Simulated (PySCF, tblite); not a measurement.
# C3H2ClN: changes of charge, part 3 of 3

tblite 0.8.0 and PySCF 2.14.0. Atoms count from 0.

## 19. Geometry optimisation at PBE0-D3(BJ)/ma-def2-SVP

This step treats C3H2ClN− (doublet), labelled `[CH2]C(Cl)=C=[N-]` (the label fixes atoms and charge, not where charge and spin sit).

The job: settings as JSON, then the geometry in Å.

```
{"job": {"xc": "PBE0", "basis": "ma-def2-SVP", "d3": "d3bj", "grid": 1, "kind": "geom"}, "charge": -1, "multiplicity": 2}
C     -0.885390    -0.494624     0.479288
C      0.107864     0.344159    -0.040378
Cl    -0.065149     2.089254     0.280472
C      1.266920     0.004429    -0.661075
N      2.255243    -0.293480    -1.229697
H     -1.816228    -0.086870     0.832733
H     -0.849499    -1.542431     0.230590
```

Log:

```text
step   0  E = -629.82848426  max force = 0.013608
step   1  E = -629.82982265  max force = 0.001803
step   2  E = -629.82996998  max force = 0.002621
step   3  E = -629.82999560  max force = 0.004308
step   4  E = -629.83009273  max force = 0.001737
step   5  E = -629.83010700  max force = 0.000312
optimisation converged
```

Run time: 23 s. Hardware: 1 thread of Arm Neoverse V2, shared host.

The steps of the relaxation:

| step | energy from step 0 (eV) | largest force component (eV/Å) |
| --- | --- | --- |
| 0 | 0.0000 | 0.6998 |
| 1 | -0.0364 | 0.0927 |
| 2 | -0.0404 | 0.1348 |
| 3 | -0.0411 | 0.2215 |
| 4 | -0.0438 | 0.0893 |
| 5 | -0.0442 | 0.0160 |

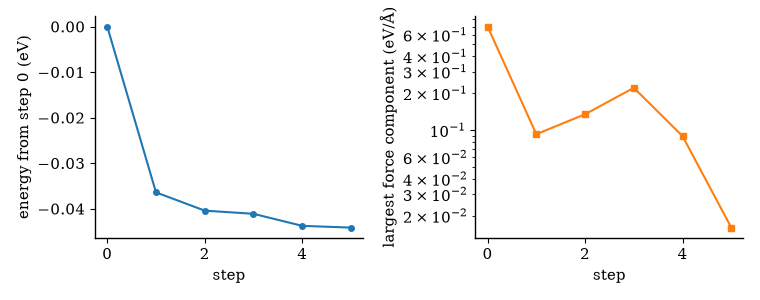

Energy and largest force along the relaxation.

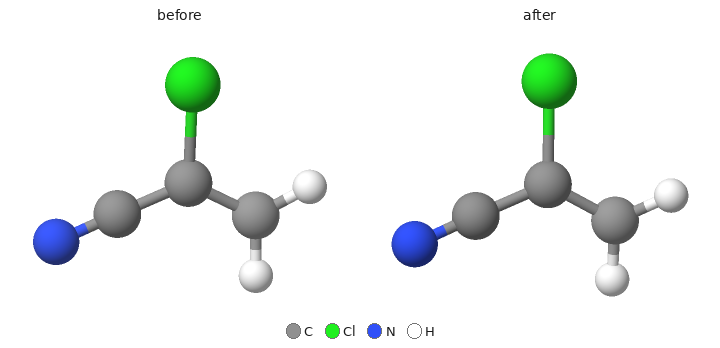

The geometry before (left) and after (right).

Distances of close pairs at the start and the end, largest changes first:

| bond | before (Å) | after (Å) | change (Å) |
| --- | --- | --- | --- |
| C1–Cl2 | 1.783 | 1.810 | +0.027 |
| C1–C3 | 1.358 | 1.385 | +0.027 |
| C0–H5 | 1.076 | 1.093 | +0.017 |
| C0–H6 | 1.078 | 1.093 | +0.015 |
| C3–N4 | 1.179 | 1.183 | +0.004 |
| C0–C1 | 1.400 | 1.403 | +0.003 |

The final coordinates are the input of the step that follows.

| at the end point | value |
| --- | --- |
| point group (found at 0.08 Å tolerance) | C1 |
| rotational constants (GHz, main isotopes) | 6.499, 3.097, 2.102 |
| ⟨S²⟩ | 0.760 |

## 20. Harmonic vibrations (C₃H₂ClN− (doublet), [CH2]C(Cl)=C=[N-]): PBE0-D3(BJ)/ma-def2-SVP

The job: settings as JSON, then the geometry in Å.

```
{"job": {"xc": "PBE0", "basis": "ma-def2-SVP", "d3": "d3bj", "grid": 2, "kind": "hessian"}, "charge": -1, "multiplicity": 2}
C     -0.919301    -0.502762     0.410624
C      0.095052     0.366371    -0.019999
Cl     0.062219     2.068095     0.594980
C      1.252266     0.048189    -0.710684
N      2.223149    -0.236312    -1.323427
H     -1.909198    -0.121321     0.674931
H     -0.787338    -1.580384     0.287195
```

Log:

```text
coarse grid: 7184 points
cycle   1  E = -629.6996650027  dE =  4.666e-01  |g| = 3.232e-01  |ddm| = 2.723e+00
cycle   2  E = -629.5897347773  dE =  1.099e-01  |g| = 6.003e-01  |ddm| = 2.102e+00
cycle   3  E = -629.7538829242  dE = -1.641e-01  |g| = 1.247e-01  |ddm| = 9.963e-01
cycle   4  E = -629.7616605275  dE = -7.778e-03  |g| = 3.082e-02  |ddm| = 3.322e-01
cycle   5  E = -629.7621281347  dE = -4.676e-04  |g| = 1.614e-02  |ddm| = 1.036e-01
cycle   6  E = -629.7623058813  dE = -1.777e-04  |g| = 2.990e-03  |ddm| = 4.798e-02
cycle   7  E = -629.7623237096  dE = -1.783e-05  |g| = 2.338e-03  |ddm| = 1.917e-02
cycle   8  E = -629.7623309928  dE = -7.283e-06  |g| = 7.396e-04  |ddm| = 1.211e-02
final grid: 67112 points
cycle   9  E = -629.8300953890  dE = -1.161e-05  |g| = 2.725e-03  |ddm| = 4.600e-02
cycle  10  E = -629.8300950589  dE =  3.302e-07  |g| = 3.142e-03  |ddm| = 1.789e-02
cycle  11  E = -629.8300999154  dE = -4.857e-06  |g| = 8.731e-04  |ddm| = 8.056e-03
cycle  12  E = -629.8301002880  dE = -3.726e-07  |g| = 2.646e-04  |ddm| = 1.488e-03
cycle  13  E = -629.8301003614  dE = -7.337e-08  |g| = 1.627e-04  |ddm| = 1.260e-03
cycle  14  E = -629.8301004268  dE = -6.547e-08  |g| = 5.449e-05  |ddm| = 1.655e-03
cycle  15  E = -629.8301004338  dE = -6.954e-09  |g| = 2.795e-05  |ddm| = 6.792e-04
cycle  16  E = -629.8301004348  dE = -1.039e-09  |g| = 1.232e-05  |ddm| = 2.005e-04
cycle  17  E = -629.8301004351  dE = -2.412e-10  |g| = 5.609e-06  |ddm| = 1.074e-04
cycle  18  E = -629.8301004351  dE = -5.207e-11  |g| = 3.147e-06  |ddm| = 4.218e-05
converged SCF energy = -629.8301004351

mode    cm-1
  1     139.4
  2     183.2
  3     268.6
  4     320.5
  5     406.8
  6     490.0
  7     520.0
  8     638.0
  9     899.5
 10    1090.0
 11    1364.0
 12    1491.9
 13    2207.8
 14    3151.5
 15    3259.2
ZPE 98.277  H(298)-E 116.289  G(298)-E 19.029 kJ/mol  S 326.21 J/(mol K)
```

Run time: 2.2 min. Hardware: 1 thread of Arm Neoverse V2, shared host; peak memory 1.7 GiB.

Zero-point energy 98.28 kJ/mol (xTB gave 94.97).

## 21. Single point (C₃H₂ClN): wB97X-D3(BJ)/ma-def2-TZVP

Geometry: PBE0-D3(BJ)/ma-def2-SVP, that of another charge or spin state.

The job, as its differences from that of step 20:

```diff
@@ -1,2 +1,2 @@
-{"job": {"xc": "PBE0", "basis": "ma-def2-SVP", "d3": "d3bj", "grid": 2, "kind": "hessian"}, "charge": -1, "multiplicity": 2}
+{"job": {"kind": "sp", "xc": "wB97X", "basis": "ma-def2-TZVP", "d3": "d3bj", "grid": 2}, "charge": 0, "multiplicity": 1}
 C     -0.919301    -0.502762     0.410624
```

Log:

```text
coarse grid: 7184 points
cycle   1  E = -630.4583464368  dE =  6.178e-01  |g| = 6.205e-01  |ddm| = 2.269e+00
cycle   2  E = -630.3518044709  dE =  1.065e-01  |g| = 1.004e+00  |ddm| = 1.204e+00
cycle   3  E = -630.5640506700  dE = -2.122e-01  |g| = 7.161e-02  |ddm| = 5.884e-01
cycle   4  E = -630.5651423660  dE = -1.092e-03  |g| = 4.607e-02  |ddm| = 1.351e-01
cycle   5  E = -630.5656337856  dE = -4.914e-04  |g| = 7.893e-03  |ddm| = 5.367e-02
cycle   6  E = -630.5656575576  dE = -2.377e-05  |g| = 3.983e-03  |ddm| = 1.997e-02
cycle   7  E = -630.5656629176  dE = -5.360e-06  |g| = 1.355e-03  |ddm| = 9.360e-03
final grid: 67112 points
cycle   8  E = -630.5503668785  dE = -2.903e-05  |g| = 4.730e-03  |ddm| = 6.836e-02
cycle   9  E = -630.5503682600  dE = -1.382e-06  |g| = 2.347e-03  |ddm| = 6.844e-03
cycle  10  E = -630.5503688802  dE = -6.201e-07  |g| = 4.347e-04  |ddm| = 2.190e-03
cycle  11  E = -630.5503689273  dE = -4.712e-08  |g| = 1.635e-04  |ddm| = 6.285e-04
cycle  12  E = -630.5503689361  dE = -8.758e-09  |g| = 4.124e-05  |ddm| = 2.990e-04
converged SCF energy = -630.5503689361
```

Run time: 5.1 s. Hardware: 1 thread of Arm Neoverse V2, shared host.

## 22. Single point (C3H2ClN− (doublet), [CH2]C(Cl)=C=[N-]): wB97X-D3(BJ)/ma-def2-TZVP

Geometry: PBE0-D3(BJ)/ma-def2-SVP.

The job, as its differences from that of step 21:

```diff
@@ -1,2 +1,2 @@
-{"job": {"kind": "sp", "xc": "wB97X", "basis": "ma-def2-TZVP", "d3": "d3bj", "grid": 2}, "charge": 0, "multiplicity": 1}
+{"job": {"kind": "sp", "xc": "wB97X", "basis": "ma-def2-TZVP", "d3": "d3bj", "grid": 2}, "charge": -1, "multiplicity": 2}
 C     -0.919301    -0.502762     0.410624
```

Log:

```text
final grid: 67112 points
cycle   1  E = -630.5625441436  dE = -1.401e-02  |g| = 1.968e-01  |ddm| = 1.046e+00
cycle   2  E = -630.5586218883  dE =  3.922e-03  |g| = 2.288e-01  |ddm| = 8.434e-01
cycle   3  E = -630.5826572215  dE = -2.404e-02  |g| = 4.280e-02  |ddm| = 2.325e-01
cycle   4  E = -630.5834427079  dE = -7.855e-04  |g| = 8.726e-03  |ddm| = 5.634e-02
cycle   5  E = -630.5835830921  dE = -1.404e-04  |g| = 4.980e-03  |ddm| = 1.057e-01
cycle   6  E = -630.5836568036  dE = -7.371e-05  |g| = 1.925e-03  |ddm| = 1.057e-01
cycle   7  E = -630.5836742039  dE = -1.740e-05  |g| = 9.697e-04  |ddm| = 6.192e-02
cycle   8  E = -630.5836774128  dE = -3.209e-06  |g| = 4.736e-04  |ddm| = 2.403e-02
cycle   9  E = -630.5836783236  dE = -9.108e-07  |g| = 1.919e-04  |ddm| = 1.201e-02
cycle  10  E = -630.5836784845  dE = -1.609e-07  |g| = 9.881e-05  |ddm| = 2.125e-03
cycle  11  E = -630.5836785359  dE = -5.138e-08  |g| = 6.415e-05  |ddm| = 1.415e-03
cycle  12  E = -630.5836785507  dE = -1.485e-08  |g| = 3.861e-05  |ddm| = 5.559e-04
cycle  13  E = -630.5836785607  dE = -9.930e-09  |g| = 2.234e-05  |ddm| = 8.978e-04
converged SCF energy = -630.5836785607
```

It took 13 s on 1 thread of Arm Neoverse V2, shared host; peak memory 0.74 GiB.

## 23. Single point (C₃H₂ClN− (doublet), [CH2]C(Cl)=C=[N-]): wB97X-D3(BJ)/ma-def2-TZVP in acetonitrile

Geometry: PBE0-D3(BJ)/ma-def2-SVP.

The job, as its differences from that of step 22:

```diff
@@ -1,2 +1,2 @@
-{"job": {"kind": "sp", "xc": "wB97X", "basis": "ma-def2-TZVP", "d3": "d3bj", "grid": 2}, "charge": -1, "multiplicity": 2}
+{"job": {"kind": "sp", "xc": "wB97X", "basis": "ma-def2-TZVP", "d3": "d3bj", "grid": 2, "solvent": "acetonitrile"}, "charge": -1, "multiplicity": 2}
 C     -0.919301    -0.502762     0.410624
```

Log:

```text
final grid: 67112 points
cycle   1  E = -630.6665884718  dE = -1.554e-03  |g| = 1.995e-02  |ddm| = 4.551e-01
cycle   2  E = -630.6668247576  dE = -2.363e-04  |g| = 1.662e-02  |ddm| = 1.416e-01
cycle   3  E = -630.6669652742  dE = -1.405e-04  |g| = 5.747e-03  |ddm| = 3.100e-02
cycle   4  E = -630.6670116021  dE = -4.633e-05  |g| = 3.068e-03  |ddm| = 3.472e-02
cycle   5  E = -630.6670380619  dE = -2.646e-05  |g| = 1.545e-03  |ddm| = 2.543e-02
cycle   6  E = -630.6670473380  dE = -9.276e-06  |g| = 9.004e-04  |ddm| = 9.137e-03
cycle   7  E = -630.6670514825  dE = -4.144e-06  |g| = 2.785e-04  |ddm| = 9.592e-03
cycle   8  E = -630.6670518495  dE = -3.671e-07  |g| = 1.584e-04  |ddm| = 2.678e-03
cycle   9  E = -630.6670519584  dE = -1.089e-07  |g| = 8.358e-05  |ddm| = 1.405e-03
cycle  10  E = -630.6670520041  dE = -4.563e-08  |g| = 4.731e-05  |ddm| = 9.413e-04
cycle  11  E = -630.6670520223  dE = -1.823e-08  |g| = 2.442e-05  |ddm| = 6.394e-04
cycle  12  E = -630.6670520263  dE = -4.022e-09  |g| = 1.227e-05  |ddm| = 2.674e-04
converged SCF energy = -630.6670520263
```

Wall time 12 s (1 thread of Arm Neoverse V2, shared host); peak memory 0.71 GiB.

## 24. Changes of charge: wB97X-D3(BJ)/ma-def2-TZVP

This step combines the energies above: geometries from PBE0-D3(BJ)/ma-def2-SVP, zero-point and thermal terms from PBE0-D3(BJ)/ma-def2-SVP.

The job: settings as JSON, then the geometry in Å.

```
{"job": {"kind": "rx", "dirs": [1, -1], "geom": {"xc": "PBE0", "basis": "ma-def2-SVP", "d3": "d3bj", "grid": 1}, "hess": 1, "level": {"xc": "wB97X", "basis": "ma-def2-TZVP", "d3": "d3bj", "solvents": ["acetonitrile"]}}, "charge": 0, "multiplicity": 1}
C     -0.892858    -0.465871     0.398806
C      0.054993     0.392619     0.010032
Cl    -0.070859     2.102079     0.270645
C      1.254045    -0.017930    -0.654512
N      2.225021    -0.350777    -1.192550
H     -1.794737    -0.115475     0.903519
H     -0.768510    -1.534018     0.210148
```

Output (the driver's rows laid out field by field):

```text
ionisation and electron attachment, wB97X-D3(BJ)/ma-def2-TZVP // PBE0-D3(BJ)/ma-def2-SVP

row 1
  change                  oxidation
  charge                  1
  multiplicity            2
  vertical_ev             10.6303
  vertical_s2             0.765
  formula                 C3H2ClN
  smiles                  [CH2]C(=[Cl+])C#N
  kept                    yes
  pieces                  1
  point_group             Cs
  adiabatic_electronic_ev 10.4456
  adiabatic_ev            10.4125
  free_energy_ev          10.3897
  s2                      0.764
  bonds_moved             1 2 1.734 1.664; 0 1 1.337 1.405; 1 3 1.431 1.413; 3 4 1.159 1.165
  spin_on                 0 C 0.542; 2 Cl 0.216; 4 N 0.198; 1 C 0.15
  charge_moved            2 Cl 0.326; 0 C 0.226; 4 N 0.211; 1 C 0.113
  vertical_back_ev        10.2148
  relaxation_parent_ev    0.2307
  relaxation_ion_ev       0.1847
  reorganisation_ev       0.4154
  solution                solvent acetonitrile, absolute_potential_v 7.7915, solvation_parent_kj -22.0, solvation_ion_kj -272.69

row 2
  change                  reduction
  charge                  -1
  multiplicity            2
  vertical_ev             0.1833
  vertical_s2             0.758
  formula                 C3H2ClN
  smiles                  [CH2]C(Cl)=C=[N-]
  kept                    yes
  pieces                  1
  point_group             C1
  adiabatic_electronic_ev 0.355
  adiabatic_ev            0.4764
  free_energy_ev          0.5195
  s2                      0.763
  bonds_moved             1 2 1.734 1.81; 0 1 1.337 1.403; 1 3 1.431 1.385; 3 4 1.159 1.183
  spin_on                 0 C 0.568; 4 N 0.218; 1 C 0.216
  charge_moved            0 C -0.28; 4 N -0.24; 2 Cl -0.183; 1 C -0.149
  vertical_back_ev        0.9064
  relaxation_parent_ev    0.5514
  relaxation_ion_ev       0.1718
  reorganisation_ev       0.7232
  solution                solvent acetonitrile, absolute_potential_v 2.5601, solvation_parent_kj -22.0, solvation_ion_kj -218.9
```

Wall time 7.9 min (1 thread of Arm Neoverse V2, shared host); peak memory 0.71 GiB.

Energy taken up on oxidation, or given off on reduction (eV; adiabatic with zero-point energy):

| change | product | vertical | adiabatic | free energy | reorganisation | ⟨S²⟩ |
| --- | --- | --- | --- | --- | --- | --- |
| oxidation (multiplicity 2) | [CH2]C(=[Cl+])C#N | 10.63 | 10.41 | 10.39 | 0.42 | 0.76 |
| reduction (multiplicity 2) | [CH2]C(Cl)=C=[N-] | 0.18 | 0.48 | 0.52 | 0.72 | 0.76 |

On oxidation to multiplicity 2 charge changes most on Cl2 (+0.33 e), C0 (+0.23 e), N4 (+0.21 e); the spin sits on C0 (0.54), Cl2 (0.22), N4 (0.20); the bond C1–Cl2 goes from 1.734 to 1.664 Å; the absolute potential is 7.79 V in acetonitrile.

On reduction to multiplicity 2 charge changes most on C0 (-0.28 e), N4 (-0.24 e), Cl2 (-0.18 e); the spin sits on C0 (0.57), N4 (0.22), C1 (0.22); the bond C1–Cl2 goes from 1.734 to 1.810 Å; the absolute potential is 2.56 V in acetonitrile.

## 25. Results

This closing draws on all 3 parts.

| quantity | value |
| --- | --- |
| strongest single infrared mode (GFN2-xTB) | 2377 cm⁻¹, 91 km/mol |
| zero-point energy (GFN2-xTB) | 25.3 kcal/mol |
| point group | Cs |
| rotational constants (main isotopes) | 6.92, 3.15, 2.17 GHz |
| ionisation energy (wB97X-D3(BJ)/ma-def2-TZVP) | vertical 10.63 eV, adiabatic 10.41 eV |
| electron affinity (wB97X-D3(BJ)/ma-def2-TZVP) | vertical 0.18 eV, adiabatic 0.48 eV |

**Reading.** All 15 modes are real, so the xTB geometry is a minimum. The strongest single mode, at 2377 cm⁻¹, moves mainly C3 and N4. GFN2-xTB is a fitted tight-binding method: band positions and strengths are rough. Its intensities can rank the bands wrongly. Over 2 steps the energy fell by 0.030 eV; of the close pairs, C0–H5 changed most, 1.075 to 1.091 Å (PBE0/ma-def2-SVP). At wB97X-D3(BJ)/ma-def2-TZVP, relaxation with the zero-point term after oxidation moves the energy taken up from 10.63 eV (vertical) to 10.41 eV (adiabatic, with zero-point energy). At wB97X-D3(BJ)/ma-def2-TZVP, relaxation with the zero-point term after reduction moves the energy given off from 0.18 eV (vertical) to 0.48 eV (adiabatic, with zero-point energy).
